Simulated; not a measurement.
**Geometry relaxation, with input and output: Ge$_{4}$Si$_{4}$S (part 1 of 3)**

The run: geometry relaxation of Ge$_{4}$Si$_{4}$S (slab, 9 atoms in the cell). Method and program: DFT PBE+D3(BJ), scalar-relativistic, plane waves, PAW, PAW set soft_1, spin-polarised.

The input holds or restrains some coordinates. Figures and captions count atoms from 1; the log counts them from 0 in places.

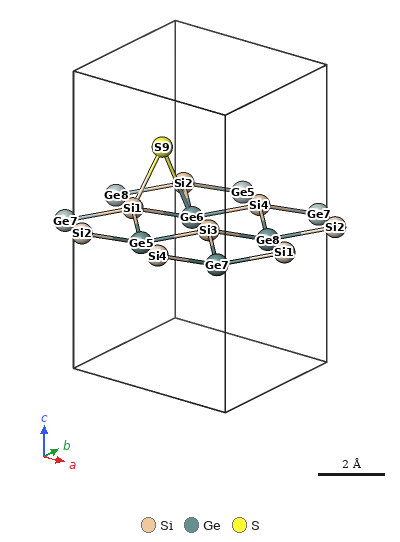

Figure 1. The structure as given in the input (ball-and-stick view of the cell of the calculation, with the vacuum cut short, seen slightly off an axis; neighbours outside the cell are drawn fainter; atoms are numbered from 1 in the order of the input). Near neighbours in the crystal (not all of them lie inside the picture): Si has 3 Ge at 2.34 Å and 1 S at 2.10 Å; Si has 3 Ge at 2.34 Å; Ge has 3 Si at 2.34 Å; Ge has 1 S at 2.62 Å and 3 Si at 2.34 Å; S has 1 Ge at 2.62 Å and 1 Si at 2.10 Å.

Input:
```yaml
crystal:
  lattice:
    - [7.8413041267, -1.0e-10, 0.0]
    - [-3.9206520633, 6.7907685726, 0.0]
    - [0.0, 0.0, 16.0880087974]
  atoms:
    - { symbol: Si, position: [0.1666666667, 0.3333333333, 0.2851818926] }
    - { symbol: Si, position: [0.1666666667, 0.8333333333, 0.2851818926] }
    - { symbol: Si, position: [0.6666666667, 0.3333333333, 0.2851818926] }
    - { symbol: Si, position: [0.6666666667, 0.8333333333, 0.2851818926] }
    - { symbol: Ge, position: [0.3333333333, 0.1666666667, 0.2486323852] }
    - { symbol: Ge, position: [0.3333333333, 0.6666666667, 0.2486323852] }
    - { symbol: Ge, position: [0.8333333333, 0.1666666667, 0.2486323852] }
    - { symbol: Ge, position: [0.8333333333, 0.6666666667, 0.2486323852] }
    - { symbol: S, position: [0.25, 0.5, 0.3954428494], spin: 2.0 }
basis:
  ecutwfc: 420
kpoints:
  mp_grid: { grid: [6, 6, 1] }
hamiltonian:
  xc: pbe
  pseudopotentials: { kind: paw, paw: { folder: soft_1 } }
  dispersion: d3bj
scf:
  occupations: { method: gaussian, width: 0.1 }
output:
  forces: true
  eigenvalues: true
  populations: true
magnetization:
  spin_polarized: true
relax:
  adjacent_minimum: "off"
  f_tol: 0.025
  max_steps: 16
  constraints: [{ sites: [0, 1, 2, 3, 4, 5, 6, 7] }, { sites: [8], fix: xy }]
efield:
  axis: 3
  dipole_correction: true
  ramp_width: 0.04
```

Run on 2 threads of Intel Xeon @ 2.90GHz (Ice Lake), 32 GiB of memory available, shared host.

Launch command:
```bash
dft run input.yaml --threads 2 --pin off --max-ram 6144MiB --backend cpu --events-out ev --progress --plain --runs-dir out
```

The program's output:
```
Engine: dft, x86_64-unknown-linux-gnu
Pseudopotentials: kind: paw
Pseudopotential: Si, paw, valence charge 4, recommended cutoff 420 eV (normal), [file]
Pseudopotential: Ge, paw, valence charge 14, recommended cutoff 420 eV (normal), [file]
Pseudopotential: S, paw, valence charge 6, recommended cutoff 420 eV (normal), [file]
Functional definition: PBE
  parameter kappa = 0.804
  parameter beta = 0.06672455060314922
  exchange = pbe_x(kappa = kappa, mu = beta*pi^2/3)
  correlation = pbe_c(beta = beta)
Crystal: 9 atoms, lattice volume = 856.662 Å³
Basis set: ecut = 420 eV, 16715 PW (Γ), exchange–correlation on 108×108×216 points (8 copies of the dense FFT grid, shifted against one another)
Bands: 49, of which v1, the nominal top of the filled ones, is band 39 counted from 1 (38 counted from 0)
Symmetry: 2 space group operations
k-points: 13 of 36 (time reversal used)
Non-local potential: Si, projectors of the file, l = 0: 2, l = 1: 2, l = 2: 1
Non-local potential: Ge, projectors of the file, l = 0: 2, l = 1: 2, l = 2: 3, l = 3: 1
Non-local potential: S, projectors of the file, l = 0: 2, l = 1: 2, l = 2: 1
PAW form: soft (Blöchl's): semilocal exchange-correlation on the pseudo side does not see the compensation charge
PAW one-centre angular grid: Si, 110 points (default); XC on 64 Gauss nodes
PAW one-centre angular grid: Ge, 590 points (default); XC on 64 Gauss nodes
PAW one-centre angular grid: S, 110 points (default); XC on 64 Gauss nodes
Initial density: superposition of atomic densities (neutral atoms: chi_scale 0, normalization atom)
Starting moments: Σ|m| = 2 μB on 1 of 9 sites
Initial wavefunctions: pseudopotential atomic-orbital guess
Functional: x = pbe(κ = 0.804, μ = 0.2195149727645171), c = pbe(β = 0.06672455060314922)
SCF iter   1: F=—  HF=-20622.763642 eV  |F-HF|=—  |Δ(HF+E_count)|=         —  Δρ=1.42e-2 (↑1.08e-2 ↓1.42e-2)  dr2=3.93e0  dr2_m=5.47e-1  M=0.072 μB ∫|m|=0.583 μB  β_m=0.30  ethr=3.10e-3  p=-0.000 e·Å  D=-1.22e-6 V/Å  ΔV_dip=0.00 eV  dr2_dipole=8.48e-2  V_vac-E_F(+/−)=5.94/5.94 eV  ⟨swp⟩=13.5  Hψ=6889  notcnv=0
efield: sawtooth ramp at fractional position 0.8020 (placed from the atoms, in the widest stretch of the axis that holds none; the zero of the levels goes with the place), width 0.0400; the density the first Hamiltonian is built on has a dipole p = -0.000 e·Å; the dipole correction subtracts the counter field D = -1.22e-6 V/Å, which shifts the + side's vacuum level by +0.00 eV against the − side's; the planar-averaged density in the ramp window peaks in size at 1.3e-6 e/Å³
preconditioner: auto → LDOS  [metal: Δε(μ)=0.031 eV  Ē_g=7.395 eV  σ=0.100 eV  W_gap=0.17  n_scr=92 (ndim 8)  ℏωp=7.6 eV  f_vac=0.656  D(μ)=0.90/eV (n_scr^D=2)]
spin=Collinear: LDOS preconditioning applied to the charge; magnetization (m = ρ↑ − ρ↓) channel mixes plain (no charge-response kernel on spin).
SCF iter   2: F=—  HF=-20622.384197 eV  |F-HF|=—  |Δ(HF+E_count)|=   3.79e-1  Δρ=9.67e-3 (↑7.69e-3 ↓9.67e-3)  dr2=1.44e0  dr2_m=2.96e-1  M=0.053 μB ∫|m|=0.488 μB  β_m=0.30  ethr=3.10e-3  p=-0.077 e·Å  D=-1.63e-2 V/Å  ΔV_dip=0.26 eV  dr2_dipole=1.37e-2  V_vac-E_F(+/−)=5.63/5.37 eV  ⟨swp⟩=2.5  Hψ=1732  notcnv=0  defer=74  κ⁻¹=1.0e0(r=1)
SCF iter   3: F=—  HF=-20622.238681 eV  |F-HF|=—  |Δ(HF+E_count)|=   1.46e-1  Δρ=5.00e-3 (↑5.00e-3 ↓4.82e-3)  dr2=1.02e-1  dr2_m=1.61e-1  M=0.041 μB ∫|m|=0.421 μB  β_m=0.30  ethr=1.84e-3  p=-0.152 e·Å  D=-3.22e-2 V/Å  ΔV_dip=0.52 eV  dr2_dipole=7.88e-5  V_vac-E_F(+/−)=5.17/4.66 eV  ⟨swp⟩=3.0  Hψ=1994  notcnv=0  defer=74  κ⁻¹=2.4e-2(r=2)
SCF iter   4: F=—  HF=-20622.318428 eV  |F-HF|=—  |Δ(HF+E_count)|=   7.97e-2  Δρ=3.56e-3 (↑3.56e-3 ↓3.54e-3)  dr2=1.75e-2  dr2_m=9.31e-2  M=0.029 μB ∫|m|=0.346 μB  β_m=0.30  ethr=1.31e-4  p=-0.163 e·Å  D=-3.45e-2 V/Å  ΔV_dip=0.56 eV  dr2_dipole=3.79e-4  V_vac-E_F(+/−)=5.16/4.61 eV  ⟨swp⟩=2.1  Hψ=1773  notcnv=0  defer=74  κ⁻¹=8.0e-3(r=3)
SCF iter   5: F=—  HF=-20622.369734 eV  |F-HF|=—  |Δ(HF+E_count)|=   5.13e-2  Δρ=2.70e-3 (↑2.70e-3 ↓2.56e-3)  dr2=2.11e-3  dr2_m=5.36e-2  M=0.021 μB ∫|m|=0.291 μB  β_m=0.30  ethr=2.24e-5  p=-0.182 e·Å  D=-3.85e-2 V/Å  ΔV_dip=0.62 eV  dr2_dipole=2.84e-6  V_vac-E_F(+/−)=5.14/4.52 eV  ⟨swp⟩=2.0  Hψ=1691  notcnv=0  defer=74  κ⁻¹=7.7e-4(r=4)
SCF iter   6: F=—  HF=-20622.398582 eV  |F-HF|=—  |Δ(HF+E_count)|=   2.88e-2  Δρ=2.00e-3 (↑1.99e-3 ↓2.00e-3)  dr2=3.40e-4  dr2_m=3.12e-2  M=0.016 μB ∫|m|=0.246 μB  β_m=0.30  ethr=2.70e-6  p=-0.186 e·Å  D=-3.94e-2 V/Å  ΔV_dip=0.63 eV  dr2_dipole=3.57e-6  V_vac-E_F(+/−)=5.15/4.51 eV  ⟨swp⟩=2.2  Hψ=1699  notcnv=0  defer=74  κ⁻¹=1.3e-4(r=5)
SCF iter   7: F=—  HF=-20622.415096 eV  |F-HF|=—  |Δ(HF+E_count)|=   1.65e-2  Δρ=1.53e-3 (↑1.52e-3 ↓1.53e-3)  dr2=6.77e-5  dr2_m=1.84e-2  M=0.012 μB ∫|m|=0.209 μB  β_m=0.31  ethr=4.36e-7  p=-0.189 e·Å  D=-3.98e-2 V/Å  ΔV_dip=0.64 eV  dr2_dipole=9.64e-9  V_vac-E_F(+/−)=5.14/4.50 eV  ⟨swp⟩=3.0  Hψ=1953  notcnv=0  defer=74
Mixer restart at iter 7: flushing history
spin-set hold released at iteration 7 (site moments contracting): the magnetisation degrees of freedom join the quasi-Newton model from the next iteration; the mixer history was flushed
SCF iter   8: F=—  HF=-20622.425108 eV  |F-HF|=—  |Δ(HF+E_count)|=   1.00e-2  Δρ=1.17e-3 (↑1.15e-3 ↓1.17e-3)  dr2=4.27e-5  dr2_m=1.06e-2  M=0.009 μB ∫|m|=0.178 μB  β_m=0.65  ethr=2.00e-8  p=-0.188 e·Å  D=-3.98e-2 V/Å  ΔV_dip=0.64 eV  dr2_dipole=8.15e-7  V_vac-E_F(+/−)=5.14/4.50 eV  ⟨swp⟩=19.4  Hψ=8046  notcnv=0
density mixer auto → msr1: a metal under ldos (density of states about μ 0.45 of a free-electron gas's, 92 screened modes)
SCF iter   9: F=—  HF=-20622.439293 eV  |F-HF|=—  |Δ(HF+E_count)|=   1.42e-2  Δρ=1.18e-4 (↑1.18e-4 ↓9.60e-5)  dr2=5.30e-5  dr2_m=8.85e-5  M=0.000 μB ∫|m|=0.069 μB  β_m=0.82  ethr=5.47e-8  p=-0.191 e·Å  D=-4.03e-2 V/Å  ΔV_dip=0.65 eV  dr2_dipole=8.95e-6  V_vac-E_F(+/−)=5.14/4.50 eV  ⟨swp⟩=4.7  Hψ=3260  notcnv=0
SCF iter  10: F=—  HF=-20622.439525 eV  |F-HF|=—  |Δ(HF+E_count)|=   2.32e-4  Δρ=6.53e-5 (↑4.65e-5 ↓6.53e-5)  dr2=4.62e-5  dr2_m=2.31e-5  M=0.000 μB ∫|m|=0.051 μB  β_m=0.90  ethr=5.47e-8  p=-0.189 e·Å  D=-3.98e-2 V/Å  ΔV_dip=0.64 eV  dr2_dipole=7.81e-6  V_vac-E_F(+/−)=5.14/4.50 eV  ⟨swp⟩=3.0  Hψ=2615  notcnv=0
SCF iter  11: F=—  HF=-20622.439594 eV  |F-HF|=—  |Δ(HF+E_count)|=   6.88e-5  Δρ=3.00e-5 (↑3.00e-5 ↓2.71e-5)  dr2=1.15e-5  dr2_m=5.83e-6  M=0.000 μB ∫|m|=0.037 μB  β_m=0.93  ethr=2.00e-8  p=-0.190 e·Å  D=-4.01e-2 V/Å  ΔV_dip=0.65 eV  dr2_dipole=6.91e-7  V_vac-E_F(+/−)=5.14/4.50 eV  ⟨swp⟩=9.6  Hψ=6109  notcnv=0
SCF iter  12: F=—  HF=-20622.439617 eV  |F-HF|=—  |Δ(HF+E_count)|=   2.28e-5  Δρ=2.02e-5 (↑2.02e-5 ↓1.62e-5)  dr2=6.21e-6  dr2_m=2.27e-6  M=0.000 μB ∫|m|=0.027 μB  β_m=0.88  ethr=1.47e-8  p=-0.190 e·Å  D=-4.01e-2 V/Å  ΔV_dip=0.64 eV  dr2_dipole=5.10e-8  V_vac-E_F(+/−)=5.14/4.50 eV  ⟨swp⟩=8.6  Hψ=5451  notcnv=0
SCF iter  13: F=—  HF=-20622.439626 eV  |F-HF|=—  |Δ(HF+E_count)|=   9.07e-6  Δρ=1.35e-5 (↑1.12e-5 ↓1.35e-5)  dr2=8.38e-7  dr2_m=1.16e-6  M=0.000 μB ∫|m|=0.020 μB  β_m=0.94  ethr=7.96e-9  p=-0.190 e·Å  D=-4.00e-2 V/Å  ΔV_dip=0.64 eV  dr2_dipole=5.00e-8  V_vac-E_F(+/−)=5.14/4.50 eV  ⟨swp⟩=7.1  Hψ=4996  notcnv=0
SCF iter  14: F=—  HF=-20622.439634 eV  |F-HF|=—  |Δ(HF+E_count)|=   8.09e-6  Δρ=8.96e-6 (↑8.96e-6 ↓6.69e-6)  dr2=7.40e-7  dr2_m=4.39e-7  M=-0.000 μB ∫|m|=0.012 μB  β_m=0.97  ethr=1.07e-9  p=-0.190 e·Å  D=-4.01e-2 V/Å  ΔV_dip=0.64 eV  dr2_dipole=1.97e-8  V_vac-E_F(+/−)=5.14/4.50 eV  ⟨swp⟩=6.7  Hψ=4624  notcnv=0
SCF iter  15: F=—  HF=-20622.439638 eV  |F-HF|=—  |Δ(HF+E_count)|=   4.53e-6  Δρ=3.20e-6 (↑2.27e-6 ↓3.20e-6)  dr2=2.36e-7  dr2_m=4.19e-8  M=-0.000 μB ∫|m|=0.003 μB  β_m=0.85  ethr=9.48e-10  p=-0.190 e·Å  D=-4.01e-2 V/Å  ΔV_dip=0.64 eV  dr2_dipole=1.47e-9  V_vac-E_F(+/−)=5.14/4.50 eV  ⟨swp⟩=6.9  Hψ=4651  notcnv=0
SCF iter  16: F=-20622.439639 eV  HF=-20622.439639 eV  |F-HF|=3.78e-9  |Δ(HF+E_count)|=   3.65e-7  Δρ=1.18e-6 (↑1.18e-6 ↓8.84e-7)  dr2=2.70e-8  dr2_m=6.79e-9  M=-0.000 μB ∫|m|=0.001 μB  ethr=3.02e-10  p=-0.190 e·Å  D=-4.01e-2 V/Å  ΔV_dip=0.64 eV  dr2_dipole=8.74e-11  V_vac-E_F(+/−)=5.14/4.50 eV  ⟨swp⟩=5.8  Hψ=3815  notcnv=0
WARN: the starting moments were not kept: the SCF closed with an absolute magnetisation of 9.1e-4 μB, where they sum to 2 μB in size (1 site). That is at most 0.1 of that sum. Measured as dr2_m measures the in/out step, that magnetisation stands 2.5e-8 eV from none, at or under the dr2_threshold of 1.6e-5 eV: it is no larger than a step whose dr2_m would equal this threshold. The system may hold no moment; this SCF shows only that its start led to no more than that. To try another start: raise the starting moments (crystal.atoms[].spin, magnetization.per_species, magnetization.initial_magnetization, or on a non-collinear deck that types none of these the spinor_matrix: blocks that start its atoms; where the total moment is fixed, keep their sum and leave initial_magnetization as it is; typed ones take the place of any that the run laid by itself, positive ones on a crystal's lanthanoids without a Hubbard term where scf.initial_density.shell_occupations: [] is typed) or, if the notice of its spin-set hold's release reads "site moments contracting" or "site moments show no strong build", lengthen the hold (scf.mixing.spin_hold: { on: { confirm: 4 } }). Each may lead to a state that holds a moment. A second SCF, from the converged charge density, with the starting moments and any scf.initial_density.shell_occupations laid on it anew, would have followed, and was not run: the deck does not ask for one (magnetization.retry_lost_moments is false, the default). To let it run, set magnetization.retry_lost_moments: true and run the deck again, where that key's refused combinations let it; where memory then withholds it, that run's warning says so.
SCF 1 converged in 16 iterations: F = -20622.439639 eV  dr2 = 2.70e-8
  greatest PAW one-centre occupation: 0.998 electrons in one spin orbital (limit 2), on the Ge atom at site 5 (counted from 0), in its partial waves of l = 2
relax step   1: F+E_penalty+E_count = -20622.43963871 eV  Δ(F+E_penalty+E_count) = +0.000e0 eV  max|allowed force component| = 5.058e-1 eV/Å  Δτ_max = 0.0000 Å  (16 SCF iters, dr2 threshold 1.56e-5 eV, accepted)
Initial density: handed on by an earlier stage of this run
Starting moments: Σ|m| = 2 μB on 1 of 9 sites; this step starts from the density that it was given
Initial wavefunctions: those handed on with the density
iter 1 solved again at ethr=3.97e-6 eV; its pass at ethr=3.10e-3 eV (dr2=3.09e-3 eV) is discarded
```
